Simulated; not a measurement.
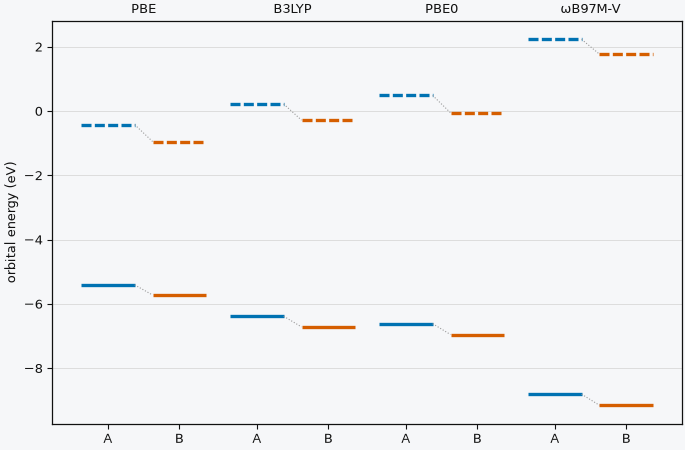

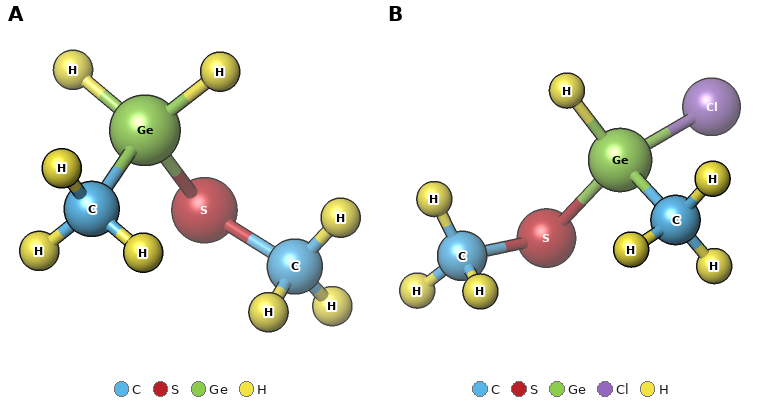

One change: A, C₂H₈GeS (SMILES C[S][GeH2][CH3]), becomes B, C₂H₇ClGeS (SMILES C[S][Ge@@H]([CH3])[Cl]). H on Ge is replaced by Cl. HOMO (solid) and LUMO (dashed) computed in def2-TZVPP at PBE0-D4/def2-TZVP geometries, both minima by their frequencies, gas phase. Empty levels above zero depend strongly on the basis.

**What does the change do to HOMO and LUMO?**

PBE: the HOMO falls by 0.32 eV, the LUMO falls by 0.53 eV, and the separation goes from 4.98 to 4.77 eV. B3LYP: the HOMO falls by 0.33 eV, the LUMO falls by 0.50 eV, and the separation goes from 6.60 to 6.43 eV. PBE0: the HOMO falls by 0.34 eV, the LUMO falls by 0.54 eV, and the separation goes from 7.10 to 6.90 eV. ωB97M-V: the HOMO falls by 0.35 eV, the LUMO falls by 0.46 eV, and the separation goes from 11.04 to 10.92 eV.

**Do the functionals agree on the effect?**

They agree on the direction for both levels; the HOMO shift lies between −0.35 and −0.32 eV and the LUMO shift between −0.54 and −0.46 eV, while the separations themselves differ by up to 6.1 eV between functionals.

Known limits of this run: one conformer of each flexible molecule.
